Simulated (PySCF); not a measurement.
# EPR calculation of Al3H2SO5

Al3H2SO5, multiplicity 2, SMILES [OH][Al]1[O][Al]([OH])[O][Al]([S])[O]1, computed with UKS B3LYP, IGLO-III on Al O S, pcH-1 on H, non-relativistic, mean-field spin-orbit, GIAO (PySCF 2.14.0).

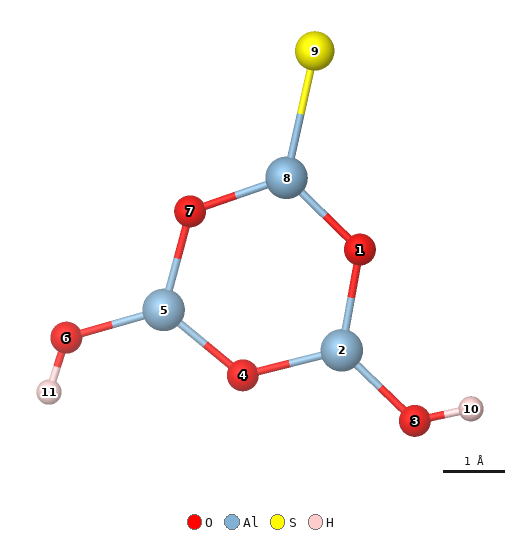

The structure as given in the input (ball-and-stick view, seen on its broad side; atoms are numbered from 1 in the order of the input). Sticks mark near contacts.

### Results in brief

```csv
quantity,value
outcome,converged
total energy,−1503.582106 hartree
⟨S²⟩,0.753
isotropic g,2.1032
hardware,"1 CPU thread, shared host"
wall time,95 s
peak memory,1.6 GiB
```

### Remarks

Checks after the run noted: orbitally degenerate or nearly so: second-order g, spin-orbit hyperfine and D do not apply.

### Input
```
{"job": {"kind": "epr"}, "charge": 0, "multiplicity": 2}
O      0.307107     1.781791     0.111860
Al    -0.252571     0.890837    -1.240643
O     -0.611769     1.586946    -2.738382
O     -0.425449    -0.783391    -0.968653
Al    -0.088095    -1.604781     0.491072
O     -0.278607    -3.268784     0.712670
O      0.470180    -0.598996     1.755315
Al     0.678271     1.088267     1.627756
S      1.367745     2.293565     3.299547
H     -0.530642     2.523926    -2.921746
H     -0.592525    -3.866323     0.032782
```

The first line tells a small driver script what to run in PySCF; the rest is the geometry in Å.

Run as:
```bash
OMP_NUM_THREADS=1 python <driver script> task.json out
```

### The program's output
```
UKS, coarse grid
  cycle   1  E = -1502.88987348  |g| = 1.41e+00
  cycle   2  E = -1500.23997246  |g| = 2.78e+00
  cycle   3  E = -1503.48825122  |g| = 4.05e-01
  cycle   4  E = -1503.57106760  |g| = 1.75e-01
  cycle   5  E = -1503.58004952  |g| = 7.08e-02
  cycle   6  E = -1503.58182192  |g| = 2.15e-02
  cycle   7  E = -1503.58195437  |g| = 9.85e-03
  cycle   8  E = -1503.58198616  |g| = 3.52e-03
  cycle   9  E = -1503.58199139  |g| = 1.12e-03
  cycle  10  E = -1503.58199177  |g| = 2.40e-04
UKS, final grid
  cycle   1  E = -1503.58210551  |g| = 2.58e-04
  cycle   2  E = -1503.58210548  |g| = 4.24e-04
  cycle   3  E = -1503.58210554  |g| = 5.53e-05
  cycle   4  E = -1503.58210554  |g| = 2.63e-05
E = -1503.58210554 Eh   <S^2> = 0.7533 (exact 0.7500)
g shifts (ppm)      1          2          3
  rmc          -214       -214       -214
  gc            -13         48         43
  oz_so         156      34879     268066
  total         -72      34714     267895
hyperfine (MHz)  atom isotope    a_iso     a_fc   dipolar eigenvalues
    0   17O      -4.97      -4.97     -2.98      1.46      1.52
    1  27Al       2.23       2.23     -0.45     -0.42      0.87
    2   17O       0.04       0.04     -0.14      0.07      0.07
    3   17O       0.09       0.09     -0.11     -0.01      0.12
    4  27Al       2.49       2.49     -0.45     -0.41      0.85
    5   17O       0.01       0.01     -0.10      0.05      0.05
    6   17O      -5.13      -5.13     -2.95      1.44      1.51
    7  27Al     -39.02     -39.02     -2.45     -0.06      2.51
    8   33S      13.68      13.68    -85.11    -84.02    169.13
    9    1H      -0.01      -0.01     -0.32     -0.29      0.61
   10    1H       0.02       0.02     -0.23     -0.21      0.44
```

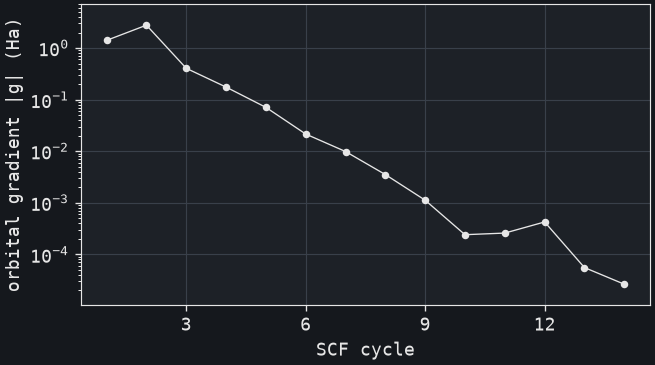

Convergence of the self-consistent field: orbital gradient |g| against the SCF cycle. All cycles printed in the log are drawn one after another.

Hardware used: one thread of Intel Xeon 6975P-C. The machine was shared with other jobs.
